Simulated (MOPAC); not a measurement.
# Frequency calculation, with input and output: CH₅Si (part 1 of 2)

The run: frequency calculation of CH₅Si, multiplicity 2, SMILES [CH2][SiH3]. Method and program: PM6-D3H4X, unrestricted, dispersion D3H4X (MOPAC 23.2.5).

The geometry was optimised with PM6-D3H4X.

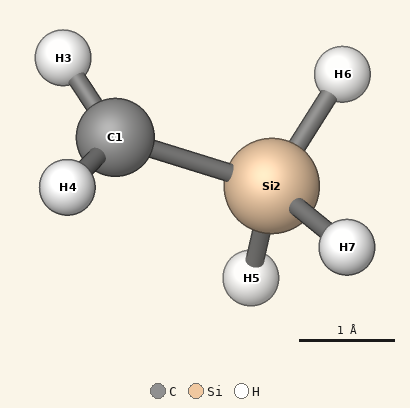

Fig. 1: The structure (ball-and-stick view, seen at a tilt; atoms are numbered from 1 in the order of the input).

Results in brief

```json
{"quantity": "outcome", "value": "converged"}
{"quantity": "heat of formation", "value": "27.99 kcal/mol"}
{"quantity": "basis functions", "value": "18"}
{"quantity": "zero-point energy", "value": "0.044136 hartree"}
{"quantity": "wavenumbers, lowest and highest", "value": "87 and 2790 cm⁻¹"}
{"quantity": "hardware", "value": "1 thread of Arm Neoverse N1, 54 GiB of memory available, shared host"}
{"quantity": "peak memory", "value": "0.086 GiB"}
```

Remarks

MOPAC's energies along a path are heats of formation.

The input (mol.mop)
```
pm6-d3h4x uhf doublet thermo(298,398,100) force aux(precision=6) threads=1
job CH5Si

C     -0.164245 +1    -1.098316 +1     0.042410 +1
Si     0.146466 +1     0.711129 +1    -0.017690 +1
H     -1.132964 +1    -1.513950 +1     0.304228 +1
H      0.599619 +1    -1.830381 +1    -0.202787 +1
H     -0.190149 +1     1.182856 +1    -1.384370 +1
H     -0.704309 +1     1.414099 +1     0.972791 +1
H      1.571708 +1     1.002195 +1     0.270354 +1
```

Run as:
```bash
mopac mol.mop
```

Output
```
MOPAC v23.2.5
PM6-D3H4X CALCULATION RESULTS

 *  PM6-D3H4   - CORRECT DISPERSION AND HYDROGEN BOND TERMS USING THE D3H4 METHOD
 *  DOUBLET    - SPIN STATE DEFINED AS A DOUBLET
 *  UHF        - UNRESTRICTED HARTREE-FOCK CALCULATION
 *  FORCE      - FORCE CALCULATION SPECIFIED
 *  THREADS=1  - MULTI-THREADING NOT USED
 *  AUX        - OUTPUT AUXILIARY INFORMATION
 *  THERMO     - THERMODYNAMIC QUANTITIES TO BE CALCULATED
pm6-d3h4x uhf doublet thermo(298,398,100) force aux(precision=6) threads=1
 job CH5Si

   ATOM   CHEMICAL          X               Y               Z
  NUMBER   SYMBOL      (ANGSTROMS)     (ANGSTROMS)     (ANGSTROMS)

     1       C         -0.16424500  *  -1.09831600  *   0.04241000  *
     2      Si          0.14646600  *   0.71112900  *  -0.01769000  *
     3       H         -1.13296400  *  -1.51395000  *   0.30422800  *
     4       H          0.59961900  *  -1.83038100  *  -0.20278700  *
     5       H         -0.19014900  *   1.18285600  *  -1.38437000  *
     6       H         -0.70430900  *   1.41409900  *   0.97279100  *
     7       H          1.57170800  *   1.00219500  *   0.27035400  *

          CARTESIAN COORDINATES

    NO.       ATOM           X           Y           Z

     1         C         -0.1642     -1.0983      0.0424
     2        Si          0.1465      0.7111     -0.0177
     3         H         -1.1330     -1.5139      0.3042
     4         H          0.5996     -1.8304     -0.2028
     5         H         -0.1901      1.1829     -1.3844
     6         H         -0.7043      1.4141      0.9728
     7         H          1.5717      1.0022      0.2704

           Empirical Formula: C H5 Si  =     7 atoms

      MOLECULAR POINT GROUP   :   Cs

 DOUBLET STATE CALCULATION

          UHF CALCULATION, NO. OF ALPHA ELECTRONS =    7
                           NO. OF BETA  ELECTRONS =    6

          HEAT OF FORMATION =      27.988596 KCALS/MOLE

          CARTESIAN COORDINATE DERIVATIVES

   NUMBER  ATOM         X            Y            Z

     1       C     -0.000559    -0.005278    -0.006482
     2      Si     -0.004919    -0.004559     0.004255
     3       H      0.014129     0.003500    -0.001764
     4       H     -0.005558    -0.002150    -0.002899
     5       H     -0.014375     0.015017    -0.002066
     6       H      0.002533     0.007883    -0.006168
     7       H      0.008748    -0.014414     0.015123

 DIPOLE           X         Y         Z       TOTAL
 POINT-CHG.     0.809     0.003    -0.050     0.811
 HYBRID        -1.194    -0.003     0.049     1.195
 SUM           -0.385     0.000    -0.002     0.385

          GRADIENT NORM =   0.03806

          TIME FOR SCF CALCULATION =    0.01

          TIME FOR DERIVATIVES     =    0.00

          MOLECULAR WEIGHT =   45.14

          ROTATIONAL CONSTANTS IN CM(-1)

          A =    2.21784411   B =    0.40426724   C =    0.38866288

           PRINCIPAL MOMENTS OF INERTIA IN UNITS OF 10**(-40)*GRAM-CM**2

          A =       12.6216   B =       69.2432   C =       72.0232

          ORIENTATION OF MOLECULE IN FORCE CALCULATION

    NO.       ATOM         X         Y         Z

     1          C      -1.2732   -0.0001    0.0014
     2         Si       0.5637   -0.0001    0.0014
     3          H      -1.8551    0.9171    0.0014
     4          H      -1.8571   -0.9156   -0.0214
     5          H       1.0161    0.0386   -1.4119
     6          H       1.0798    1.1901    0.7198
     7          H       1.0820   -1.2263    0.6547

    FIRST DERIVATIVES WILL BE USED IN THE CALCULATION OF SECOND DERIVATIVES

          ESTIMATED TIME TO COMPLETE CALCULATION =        0.49 SECONDS

    FOR POINT-GROUP Cs   THERE ARE   2 UNIQUE SYMMETRY FUNCTIONS.

 STEP:   1 TIME =     0.01 SECS, INTEGRAL =      0.01 TIME LEFT: 172799.98
 STEP:   2 TIME =     0.01 SECS, INTEGRAL =      0.02 TIME LEFT: 172799.97
 STEP:   3 TIME =     0.02 SECS, INTEGRAL =      0.03 TIME LEFT: 172799.96
 STEP:   4 TIME =     0.01 SECS, INTEGRAL =      0.04 TIME LEFT: 172799.95
 STEP:   5 TIME =     0.01 SECS, INTEGRAL =      0.05 TIME LEFT: 172799.94
 STEP:   6 TIME =     0.01 SECS, INTEGRAL =      0.06 TIME LEFT: 172799.93
 STEP:   7 TIME =     0.01 SECS, INTEGRAL =      0.07 TIME LEFT: 172799.91
 STEP:   8 TIME =     0.01 SECS, INTEGRAL =      0.08 TIME LEFT: 172799.91
 STEP:   9 TIME =     0.02 SECS, INTEGRAL =      0.10 TIME LEFT: 172799.89
 STEP:  10                       INTEGRAL =      0.10 TIME LEFT: 172799.89
 STEP:  11                       INTEGRAL =      0.10 TIME LEFT: 172799.89
 STEP:  12                       INTEGRAL =      0.10 TIME LEFT: 172799.89
 STEP:  13 TIME =     0.01 SECS, INTEGRAL =      0.11 TIME LEFT: 172799.88
 STEP:  14 TIME =     0.01 SECS, INTEGRAL =      0.12 TIME LEFT: 172799.87
 STEP:  15 TIME =     0.01 SECS, INTEGRAL =      0.13 TIME LEFT: 172799.86
 STEP:  16 TIME =     0.01 SECS, INTEGRAL =      0.14 TIME LEFT: 172799.85
 STEP:  17 TIME =     0.01 SECS, INTEGRAL =      0.15 TIME LEFT: 172799.84
 STEP:  18 TIME =     0.01 SECS, INTEGRAL =      0.16 TIME LEFT: 172799.83
 STEP:  19                       INTEGRAL =      0.16 TIME LEFT: 172799.83
 STEP:  20                       INTEGRAL =      0.16 TIME LEFT: 172799.83
 STEP:  21                       INTEGRAL =      0.16 TIME LEFT: 172799.83

(To convert to Hartree/Bohr^2, multiply by (10^(-21) x N x a0^2)/(4.184 x 627.51) =  0.0642)

           FORCE MATRIX IN MILLIDYNES/ANGSTROM

                  C  1      Si  2       H  3       H  4       H  5       H  6
 ------------------------------------------------------------------------------
     C    1   8.380613
    Si    2   3.252448   8.429252
     H    3   3.623223   0.442512   4.208895
     H    4   3.622410   0.442343   0.588764   4.208895
     H    5   0.209515   2.520878   0.023462   0.024305   2.605308
     H    6   0.210707   2.534700   0.021769   0.028989   0.189842   2.617093
     H    7   0.211793   2.535115   0.029508   0.022200   0.190926   0.189598

                  H  7
 ------------------
     H    7   2.617093

          HEAT OF FORMATION =      27.988596 KCALS/MOLE

          ZERO POINT ENERGY      27.695 KCAL/MOL

           NORMAL COORDINATE ANALYSIS (Total motion = 1 Angstrom)

   Root No.       1         2         3         4         5         6         7         8

                 1 A"      2 A"      1 A'      3 A"      2 A'      3 A'      4 A"      4 A'

                  87.0     500.4     534.4     721.2     813.2     842.3     898.3     903.2

           1    0.0000   -0.0000   -0.0048    0.0000    0.1285   -0.0071    0.0001   -0.0218
           2   -0.0003   -0.0164   -0.0004    0.0626    0.0001    0.0011    0.0094   -0.0000
           3    0.0000    0.0000    0.0064    0.0010   -0.0045   -0.0791    0.0000    0.0127
           4    0.0000   -0.0000    0.0020   -0.0000   -0.0470    0.0035   -0.0001    0.0181
           5   -0.0014   -0.0101    0.0004   -0.0254    0.0000   -0.0002   -0.0237    0.0002
           6   -0.0000   -0.0002   -0.0228   -0.0004   -0.0028    0.0126   -0.0002   -0.0191
           7    0.0191    0.2000   -0.0085   -0.1993    0.1431   -0.0141   -0.0308   -0.0232
           8    0.0129    0.1232   -0.0030   -0.0790    0.0158   -0.0043   -0.0126   -0.0030
           9   -0.2988    0.0323    0.1368    0.0080    0.0272    0.2951   -0.0057   -0.0523
          10   -0.0191   -0.2000   -0.0082    0.1993    0.1431   -0.0143    0.0310   -0.0233
          11    0.0056    0.1240   -0.0011   -0.0788   -0.0164   -0.0025   -0.0128    0.0046
          12    0.2990   -0.0287    0.1368   -0.0091    0.0262    0.2952    0.0053   -0.0526
          13   -0.0000   -0.0003    0.3206   -0.0003   -0.1721   -0.1399    0.0005   -0.1755
          14    0.1343    0.0585   -0.0008    0.0004    0.0009    0.0002    0.4331    0.0016
          15    0.0016    0.0005    0.0840   -0.0002   -0.0398   -0.0340    0.0055   -0.0749
          16   -0.0289   -0.2027   -0.1512   -0.2321   -0.1670    0.0777    0.0757   -0.0107
          17   -0.0565    0.0856   -0.0038    0.0589    0.0114   -0.0340    0.0736   -0.1589
          18    0.1161   -0.0092    0.1012    0.0281    0.0589    0.0163   -0.2081    0.2792
          19    0.0289    0.2031   -0.1505    0.2323   -0.1671    0.0774   -0.0753   -0.0110
          20   -0.0536    0.0853    0.0019    0.0595   -0.0132    0.0335    0.0685    0.1518
          21   -0.1175    0.0108    0.1013   -0.0271    0.0578    0.0173    0.2092    0.2830

   Root No.       9        10        11        12        13        14        15

                 5 A'      6 A'      7 A'      8 A'      5 A"      6 A"      9 A'

                 934.2    1303.1    2112.7    2123.2    2125.5    2684.2    2790.4

           1    0.0355   -0.0734   -0.0012    0.0007    0.0000   -0.0000    0.0357
           2   -0.0000    0.0000    0.0001    0.0001    0.0001   -0.0623    0.0000
           3    0.0034   -0.0010   -0.0002   -0.0003   -0.0002   -0.0008    0.0006
           4   -0.0441    0.0037    0.0119   -0.0049   -0.0000   -0.0000    0.0016
           5    0.0001    0.0000    0.0000    0.0003   -0.0273   -0.0009   -0.0000
           6   -0.0066   -0.0001   -0.0082   -0.0213   -0.0003   -0.0000   -0.0000
           7    0.0402    0.3829    0.0002    0.0001    0.0000   -0.2668   -0.2325
           8    0.0078    0.2497   -0.0009    0.0002   -0.0024    0.3829    0.4189
           9   -0.0129    0.0099   -0.0025   -0.0000   -0.0003   -0.0001    0.0011
          10    0.0401    0.3829    0.0001   -0.0000   -0.0000    0.2669   -0.2326
          11   -0.0074   -0.2499    0.0010    0.0001   -0.0024    0.3828   -0.4186
          12   -0.0115    0.0038    0.0022   -0.0015   -0.0004    0.0094   -0.0091
          13    0.2048    0.0032   -0.1495   -0.1010    0.0001   -0.0000   -0.0016
          14   -0.0026    0.0000   -0.0094   -0.0027   -0.0101   -0.0006    0.0000
          15    0.0762   -0.0007    0.4654    0.3050    0.0003   -0.0000    0.0006
          16    0.2595    0.0018   -0.0838    0.1138    0.1685    0.0005   -0.0014
          17   -0.1591    0.0015   -0.1948    0.2657    0.3860    0.0009   -0.0003
          18    0.0433    0.0011   -0.1217    0.1503    0.2314    0.0009   -0.0000
          19    0.2597    0.0018   -0.0844    0.1145   -0.1675   -0.0004   -0.0014
          20    0.1589   -0.0015    0.2022   -0.2726    0.3886    0.0009    0.0002
          21    0.0488    0.0010   -0.1114    0.1431   -0.2200   -0.0009   -0.0001

           MASS-WEIGHTED COORDINATE ANALYSIS (NORMAL COORDINATES)

   Root No.       1         2         3         4         5         6         7         8

                 1 A"      2 A"      1 A'      3 A"      2 A'      3 A'      4 A"      4 A'

                  87.0     500.4     534.4     721.2     813.2     842.3     898.3     903.2

           1    0.0000   -0.0000   -0.0347    0.0000    0.7049   -0.0458    0.0005   -0.1431
           2   -0.0021   -0.1211   -0.0027    0.4133    0.0003    0.0070    0.0576   -0.0002
           3    0.0000    0.0002    0.0463    0.0067   -0.0245   -0.5067    0.0002    0.0831
           4    0.0000   -0.0000    0.0218   -0.0000   -0.3947    0.0346   -0.0007    0.1814
           5   -0.0154   -0.1137    0.0045   -0.2562    0.0003   -0.0021   -0.2232    0.0015
           6   -0.0002   -0.0024   -0.2521   -0.0043   -0.0232    0.1239   -0.0023   -0.1921
           7    0.0397    0.4274   -0.0178   -0.3815    0.2275   -0.0262   -0.0549   -0.0441
           8    0.0268    0.2633   -0.0063   -0.1511    0.0251   -0.0080   -0.0225   -0.0057
           9   -0.6194    0.0690    0.2860    0.0153    0.0432    0.5477   -0.0102   -0.0995
          10   -0.0397   -0.4273   -0.0172    0.3815    0.2274   -0.0265    0.0552   -0.0443
          11    0.0117    0.2649   -0.0022   -0.1508   -0.0261   -0.0046   -0.0228    0.0087
          12    0.6198   -0.0614    0.2860   -0.0175    0.0417    0.5481    0.0095   -0.1000
          13   -0.0000   -0.0007    0.6701   -0.0005   -0.2735   -0.2597    0.0009   -0.3338
          14    0.2783    0.1250   -0.0017    0.0008    0.0014    0.0004    0.7714    0.0031
          15    0.0034    0.0011    0.1756   -0.0004   -0.0633   -0.0631    0.0098   -0.1425
          16   -0.0600   -0.4332   -0.3160   -0.4442   -0.2655    0.1442    0.1349   -0.0203
          17   -0.1170    0.1829   -0.0080    0.1127    0.0180   -0.0631    0.1312   -0.3022
          18    0.2407   -0.0196    0.2116    0.0538    0.0937    0.0302   -0.3706    0.5310
          19    0.0599    0.4339   -0.3146    0.4446   -0.2656    0.1438   -0.1342   -0.0210
          20   -0.1112    0.1823    0.0040    0.1138   -0.0210    0.0621    0.1220    0.2886
          21   -0.2435    0.0231    0.2118   -0.0518    0.0919    0.0321    0.3727    0.5382

   Root No.       9        10        11        12        13        14        15

                 5 A'      6 A'      7 A'      8 A'      5 A"      6 A"      9 A'

                 934.2    1303.1    2112.7    2123.2    2125.5    2684.2    2790.4
```

Run time: the MOPAC run behind this (7 atoms in its input) took 0.2 s on one thread of Arm Neoverse N1. The machine was shared with other jobs.
